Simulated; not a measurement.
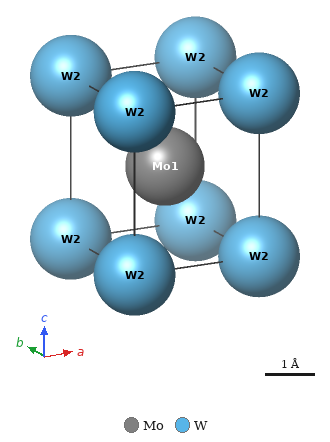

Figure 1. The structure (spheres-only view of the cell of the calculation, seen slightly off an axis; atoms are numbered from 1 in the order of the input). An atom can appear more than once, as a periodic image.

**MoW: a changed input and its effect**

System: MoW (P4/mmm, 2 atoms in the cell).
Method of the first run: DFT PBE, scalar-relativistic, plane waves, PAW, no spin polarisation.

The structure was made by a generator, so it may or may not be a known phase. Text and figures count atoms from 1; the logs count them from 0 in places.

The input, the first run:
```yaml
crystal:
  lattice:
    - [2.86287116, 0.0, 0.0]
    - [0.0, 2.86287116, 0.0]
    - [0.0, 0.0, 3.48841112]
  atoms:
    - { symbol: Mo, position: [0.5, 0.5, 0.5] }
    - { symbol: W, position: [0.0, 0.0, 0.0] }
basis:
  ecutwfc: 420
kpoints:
  mp_grid: { grid: [6, 6, 6] }
hamiltonian:
  xc: pbe
scf:
  occupations: { method: gaussian, width: 0.1 }
  lower_state_search: "off"
output:
  forces: true
  stress: true
  eigenvalues: true
```

Launched with:
```bash
dft run input.yaml --threads 1 --pin off --max-ram 2560MiB --backend cpu --events-out ev --progress --plain --runs-dir out
```

Hardware: 1 thread of Intel Xeon @ 2.50GHz (Skylake/Cascade Lake), 189 GiB of memory available, shared host.

Output, shortened to warnings, some set-up lines, iterations and results (the first run):
```
Basis set: ecut = 420 eV, 559 PW (Γ), exchange–correlation on 40×40×48 points (8 copies of the dense FFT grid, shifted against one another)
Symmetry: 16 space group operations
k-points: 40 of 216
Initial density: superposition of atomic densities (neutral atoms: chi_scale 0, normalization atom), corrected by the library's trained network
[...]
SCF iter   1: F=—  HF=-15339.814311 eV  |F-HF|=—  |Δ(HF+E_count)|=         —  Δρ=6.53e-3  dr2=1.15e-2  ethr=1.77e-3  ⟨swp⟩=5.0  Hψ=3219  notcnv=0
SCF iter   2: F=—  HF=-15339.812475 eV  |F-HF|=—  |Δ(HF+E_count)|=   1.84e-3  Δρ=3.77e-3  dr2=4.35e-3  ethr=4.09e-5  ⟨swp⟩=1.3  Hψ=1083  notcnv=0
SCF iter   3: F=—  HF=-15339.811372 eV  |F-HF|=—  |Δ(HF+E_count)|=   1.10e-3  Δρ=2.88e-4  dr2=2.19e-5  ethr=1.55e-5  ⟨swp⟩=2.2  Hψ=986  notcnv=0
SCF iter   4: F=—  HF=-15339.811362 eV  |F-HF|=—  |Δ(HF+E_count)|=   9.91e-6  Δρ=8.37e-5  dr2=3.14e-6  ethr=7.81e-8  ⟨swp⟩=2.2  Hψ=1148  notcnv=0
SCF iter   5: F=-15339.811361 eV  HF=-15339.811361 eV  |F-HF|=2.68e-9  |Δ(HF+E_count)|=   9.67e-7  Δρ=2.36e-5  dr2=7.04e-8  ethr=1.12e-8  ⟨swp⟩=2.0  Hψ=974  notcnv=0
SCF iter   6: F=-15339.811361 eV  HF=-15339.811361 eV  |F-HF|=1.10e-9  |Δ(HF+E_count)|=   2.72e-8  Δρ=4.10e-6  dr2=2.66e-9  ethr=2.51e-10  ⟨swp⟩=2.3  Hψ=2437  notcnv=0
SCF 1 converged in 6 iterations: F = -15339.811361 eV  dr2 = 2.66e-9
SCF converged after 6 iterations
Free energy (F): -15339.811361 eV
Harris-Foulkes:  -15339.811361 eV  (|F-HF|=1.10e-9)
Internal energy: -15339.801736 eV  (E = F + TS)
E sigma→0 (E₀):  -15339.806549 eV
Entropy (-TS):   -0.009624 eV (-4.812 meV/atom)
Fermi energy:    24.179599 eV
--- Per-component energies (eV) ---
  E_band       = -66.645666
  E_kinetic    = 902.100018
  E_local      = -1248.384071  (includes V_loc(G=0)·N_el)
  E_nonlocal   = 145.090550
  E_hartree    = 438.698190
  E_xc         = -453.985559
  E_vxc        = -472.598345  (∫ρ·V_xc dr)
  E_paw        = -11764.879514  (= ΣΔE_a)
  E_vpaw       = -270.251738  (= ΣTr[D̂ρ^β])
  E_aug_tail   = -0.000018  (compensation charges beyond the density's cutoff)
  E_ewald      = -3358.441332
  E_smearing   = -0.009624  (= −TS)
  E_closure    = -0.000000  (closes the sum)
  Σ components = -15339.811361   (vs F -15339.811361, Δ=0.00e0)
--- Forces (eV/Å), atoms counted from 1 ---
  atom   1  Mo     0.00000000    -0.00000000     0.00000000
  atom   2  W      0.00000000     0.00000000     0.00000000
  max |Σ_I F_I| component: 4.14e-29 eV/Å
--- Stress (GPa, compression-positive) ---
       56.333014       0.000000       0.000000
        0.000000      56.333014       0.000000
        0.000000       0.000000      18.198292
  P = ⅓ Tr σ = 43.6214 GPa (436.214 kbar)
```

The input of the second run differs as follows (lines with − go, lines with + come):
```diff
-    - [2.86287116, 0.0, 0.0]
-    - [0.0, 2.86287116, 0.0]
-    - [0.0, 0.0, 3.48841112]
+    - [3.1702696669, 0.0, 0.0]
+    - [0.0, 3.1702696669, 0.0]
+    - [0.0, 0.0, 3.1702696669]
-    - { symbol: Mo, position: [0.5, 0.5, 0.5] }
+    - { symbol: Mo, position: [0.5, 0.5, 0.5], spin: 1.0 }
+  populations: true
+magnetization:
+  spin_polarized: true
```

Predict how the results change.

With the same functional and potentials, the second run lies 543.2 meV per atom lower. The pressure goes from 43.62 to 0.13 GPa. The volume per atom goes from 14.30 to 15.93 Å³. With spin allowed, the absolute moment of the cell comes to 0.00 μB. The SCF takes 15 iterations against 6. The irreducible k-points go from 40 to 20. The plane waves at Γ go from 559 to 619. On the same kind of shared host the second run took about 3.4 times as long. The two runs start from different initial densities, which also moves the count.

Output, shortened to warnings, some set-up lines, iterations and results (the second run):
```
WARN: the starting moments were not kept: the SCF closed with an absolute magnetisation of 2.3e-6 μB, where they sum to 1 μB in size (1 site). That is at most 0.1 of that sum. Measured as dr2_m measures the in/out step, that magnetisation stands 6.7e-13 eV from none, at or under the dr2_threshold of 1.0e-7 eV: it is no larger than a step whose dr2_m would equal this threshold. The system may hold …
Basis set: ecut = 420 eV, 619 PW (Γ), exchange–correlation on 48×48×48 points (8 copies of the dense FFT grid, shifted against one another)
Symmetry: 48 space group operations
k-points: 20 of 216
Initial density: superposition of atomic densities (chi_scale 0.1, normalization cell)
[...]
SCF iter   1: F=—  HF=-15342.079058 eV  |F-HF|=—  |Δ(HF+E_count)|=         —  Δρ=8.61e-2 (↑8.61e-2 ↓3.98e-2)  dr2=6.34e0  dr2_m=3.33e-1  M=0.078 μB ∫|m|=0.302 μB  β_m=0.30  …
SCF iter   2: F=—  HF=-15341.222548 eV  |F-HF|=—  |Δ(HF+E_count)|=   8.57e-1  Δρ=4.99e-2 (↑4.99e-2 ↓2.68e-2)  dr2=1.36e0  dr2_m=1.62e-1  M=0.076 μB ∫|m|=0.299 μB  β_m=0.30  …
SCF iter   3: F=—  HF=-15340.914718 eV  |F-HF|=—  |Δ(HF+E_count)|=   3.08e-1  Δρ=2.95e-2 (↑2.95e-2 ↓1.65e-2)  dr2=3.75e-1  dr2_m=8.75e-2  M=0.059 μB ∫|m|=0.266 μB  β_m=0.30  …
SCF iter   4: F=—  HF=-15340.870890 eV  |F-HF|=—  |Δ(HF+E_count)|=   4.38e-2  Δρ=1.65e-2 (↑1.13e-2 ↓1.65e-2)  dr2=1.88e-2  dr2_m=4.86e-2  M=0.039 μB ∫|m|=0.234 μB  β_m=0.30  …
SCF iter   5: F=—  HF=-15340.887532 eV  |F-HF|=—  |Δ(HF+E_count)|=   1.66e-2  Δρ=1.29e-2 (↑1.29e-2 ↓7.09e-3)  dr2=2.73e-2  dr2_m=2.81e-2  M=0.029 μB ∫|m|=0.199 μB  β_m=0.30  …
[... 6 lines ...]
SCF iter  12: F=—  HF=-15340.897720 eV  |F-HF|=—  |Δ(HF+E_count)|=   8.12e-6  Δρ=1.72e-5 (↑1.72e-5 ↓1.61e-5)  dr2=1.38e-8  dr2_m=7.54e-8  M=-0.000 μB ∫|m|=0.001 μB  β_m=0.58  …
SCF iter  13: F=-15340.897721 eV  HF=-15340.897721 eV  |F-HF|=1.85e-8  |Δ(HF+E_count)|=   8.01e-7  Δρ=6.25e-6 (↑6.25e-6 ↓6.21e-6)  dr2=2.66e-9  dr2_m=1.08e-8  M=-0.000 μB …
SCF iter  14: F=-15340.897721 eV  HF=-15340.897721 eV  |F-HF|=2.66e-10  |Δ(HF+E_count)|=   3.14e-8  Δρ=6.85e-7 (↑6.85e-7 ↓6.63e-7)  dr2=2.30e-11  dr2_m=1.25e-10  M=-0.000 μB …
SCF iter  15: F=-15340.897721 eV  HF=-15340.897721 eV  |F-HF|=1.27e-11  |Δ(HF+E_count)|=  3.84e-10  Δρ=1.16e-7 (↑1.16e-7 ↓1.13e-7)  dr2=2.61e-12  dr2_m=3.23e-12  M=-0.000 μB …
SCF 1 converged in 15 iterations: F = -15340.897721 eV  dr2 = 2.61e-12
SCF converged after 15 iterations
Magnetization: -0.0000 μB (14.0000 up, 14.0000 down)
Absolute magnetization: 0.0000 μB (∫|ρ↑−ρ↓|, with the PAW one-centre terms)
Spin contamination: 0.0000 ħ² per cell (⟨S²⟩ above its minimum at these occupations)
Per-site moments (μB) at R_I (Å): [(5.538599894160902e-7, 1.132532803207835), (-4.497635107455835e-7, 1.132532803207835)]
Free energy (F): -15340.897721 eV
Harris-Foulkes:  -15340.897721 eV  (|F-HF|=1.27e-11)
Internal energy: -15340.894109 eV  (E = F + TS)
E sigma→0 (E₀):  -15340.895915 eV
Entropy (-TS):   -0.003612 eV (-1.806 meV/atom)
Fermi energy:    21.594033 eV
--- Per-component energies (eV) ---
  E_band       = -144.112941
  E_kinetic    = 889.976690
  E_local      = -1399.477216  (includes V_loc(G=0)·N_el)
  E_nonlocal   = 142.901508
  E_hartree    = 479.360523
  E_xc         = -450.311986
  E_vxc        = -467.667057  (∫ρ·V_xc dr)
  E_paw        = -11763.518390  (= ΣΔE_a)
  E_vpaw       = -268.567948  (= ΣTr[D̂ρ^β])
  E_aug_tail   = -0.000021  (compensation charges beyond the density's cutoff)
  E_ewald      = -3239.825217
  E_smearing   = -0.003612  (= −TS)
  E_closure    = 0.000000  (closes the sum)
  Σ components = -15340.897721   (vs F -15340.897721, Δ=0.00e0)
--- Forces (eV/Å), atoms counted from 1 ---
  atom   1  Mo     0.00000000     0.00000000    -0.00000000
  atom   2  W     -0.00000000    -0.00000000    -0.00000000
  max |Σ_I F_I| component: 1.84e-29 eV/Å
--- Stress (GPa, compression-positive) ---
        0.129454       0.000000       0.000000
        0.000000       0.129454       0.000000
        0.000000       0.000000       0.129454
  P = ⅓ Tr σ = 0.1295 GPa (1.295 kbar)
--- Löwdin populations: 2 sites ---
  site symbol       q [e]    m [muB]
     0     Mo     14.0842     0.0000
     1      W     13.7028    -0.0000
  spilling = 0.007609 (of n_electrons = 28.000000)
```

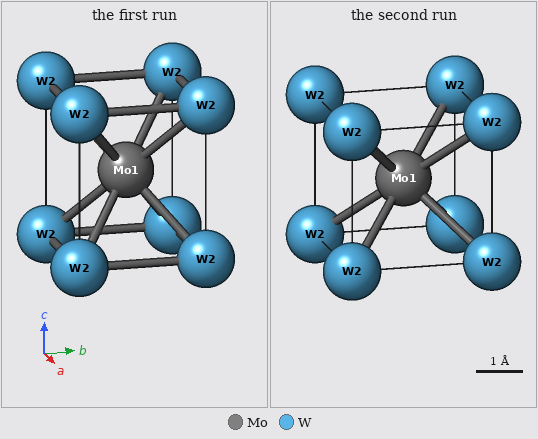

Figure 2. The two input geometries at one scale (ball-and-stick view of the cell of the calculation, seen slightly off an axis). No atom moves by more than 0.005 Å relative to the cell. Cell: a = b 2.863 → 3.170 Å (+10.7 %), c 3.488 → 3.170 Å (−9.1 %). Volume +11.4 %. Among the contacts that change: Mo1–Mo1 2.863 → 3.170 Å, W2–W2 2.863 → 3.170 Å, Mo1–W2 2.672 → 2.746 Å.

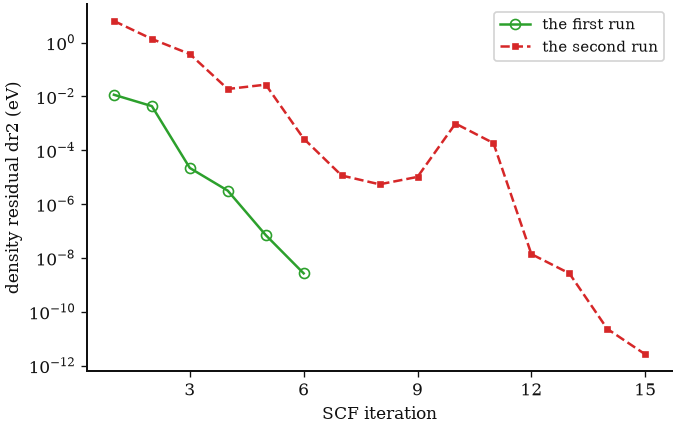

Figure 3. Convergence of the two runs: density residual dr2 against the SCF iteration. The first run takes 6 iterations in all, and the second run takes 15.

The two runs side by side:

| quantity | the first run | the second run |
| --- | --- | --- |
| outcome | converged | converged |
| free energy per atom (eV) | −7669.9057 | −7670.4489 |
| energy per atom, smearing taken to zero (eV) | −7669.9033 | −7670.4480 |
| gap on the mesh (eV) | 0.00 | 0.00 |
| pressure (GPa) | 43.62 | 0.13 |
| volume per atom (Å³) | 14.30 | 15.93 |
| largest force (eV/Å) | 0.000 | 0.000 |
| SCF iterations | 6 | 15 |
| irreducible k-points | 40 | 20 |
| plane waves at Γ | 559 | 619 |
| net moment of the cell (μB) | – | 0.00 |
| absolute moment of the cell (μB) | – | 0.00 |
| wall time (shared host) | 3.9 s | 13 s |

For both runs: Spin–orbit coupling is left out, which matters for W. For the second run: Warnings: some starting moments were not kept.
